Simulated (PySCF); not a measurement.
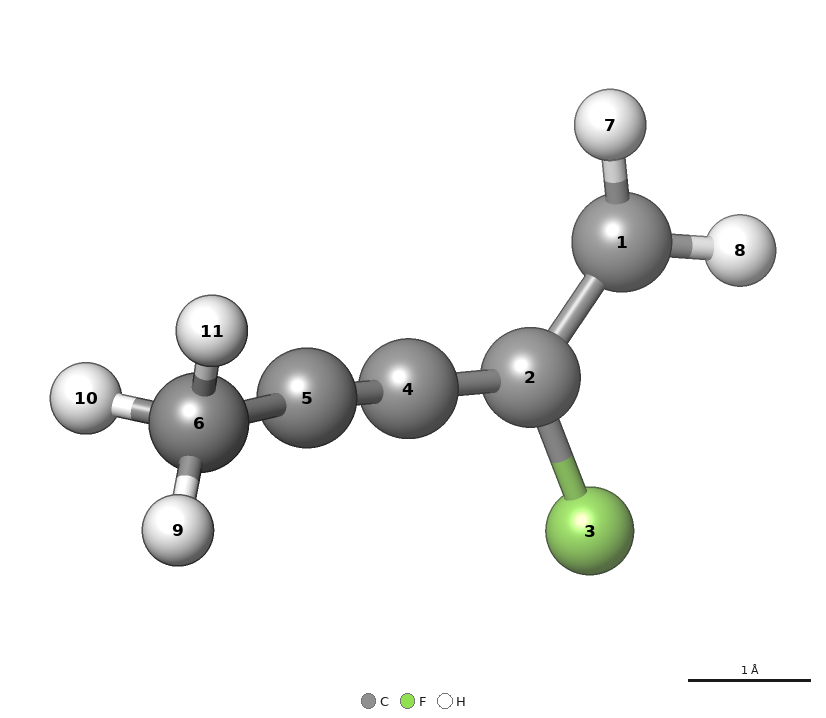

The view is orthographic, and the bar gives the scale. Geometry: a frame of a GFN2-xTB molecular-dynamics simulation, not a minimum.

Write Cartesian coordinates in Å in the frame of the picture: x to the right, y up, z towards the viewer, origin at the mean of the atomic positions.

```xyz
11
C5H5F
C    1.77   1.00  -1.58
C    1.02  -0.12  -1.22
F    1.51  -1.39  -1.83
C    0.01  -0.21  -0.37
C   -0.83  -0.29   0.52
C   -1.72  -0.49   1.66
H    1.68   1.97  -1.07
H    2.75   0.93  -2.03
H   -1.90  -1.38   2.26
H   -2.66  -0.29   1.25
H   -1.62   0.27   2.41
```

Timing: the PBE0/pcSseg-1 NMR shielding run behind this (11 atoms in its input) needed 23 s (wall time) on one thread (processor not recorded).
